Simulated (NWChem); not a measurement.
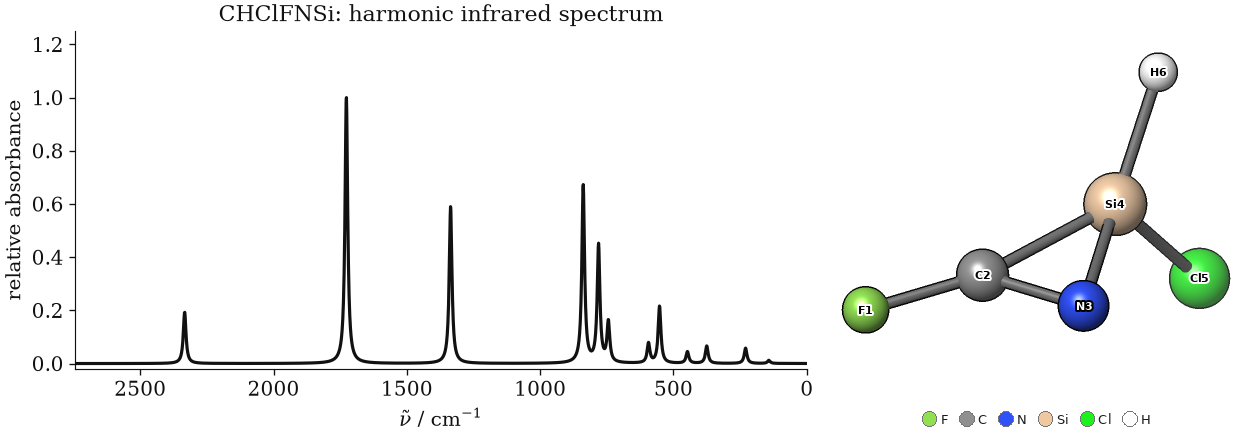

Infrared spectrum of CHClFNSi, SMILES FC1=N[Si@H]1Cl. Unscaled harmonic wavenumbers and double-harmonic intensities, PBE0/def2-SVP (dispersion D3(BJ)), NWChem 7.3.0, at a geometry relaxed at this level, isolated molecule. Lorentzian lines of 12 cm⁻¹ full width. Close modes add up in the curve.

Question: Which is the highest mode?

Answer: 2333.3 cm⁻¹ (44.4 km/mol).

Question: Which lines are the most intense?

Answer: 1726.8 cm⁻¹ (230.2 km/mol), 838.5 cm⁻¹ (153.5 km/mol) and 1335.8 cm⁻¹ (135.7 km/mol).

Question: List the modes.

Answer:
| cm⁻¹ | km/mol |
| --- | --- |
| 142.2 | 2.7 |
| 229.6 | 13.3 |
| 375.1 | 15.1 |
| 447.6 | 10.1 |
| 552.2 | 49.3 |
| 593.6 | 17.1 |
| 744.1 | 35.0 |
| 781.0 | 101.4 |
| 838.5 | 153.5 |
| 1335.8 | 135.7 |
| 1726.8 | 230.2 |
| 2333.3 | 44.4 |

Caveats: double-zeta basis.

Run time: the NWChem run behind this (6 atoms in its input) took 2.3 min (wall time) on one thread of Intel Xeon 6975P-C (Granite Rapids). Launch command: `nwchem struct.nw > struct.out`. The host was shared with other jobs.
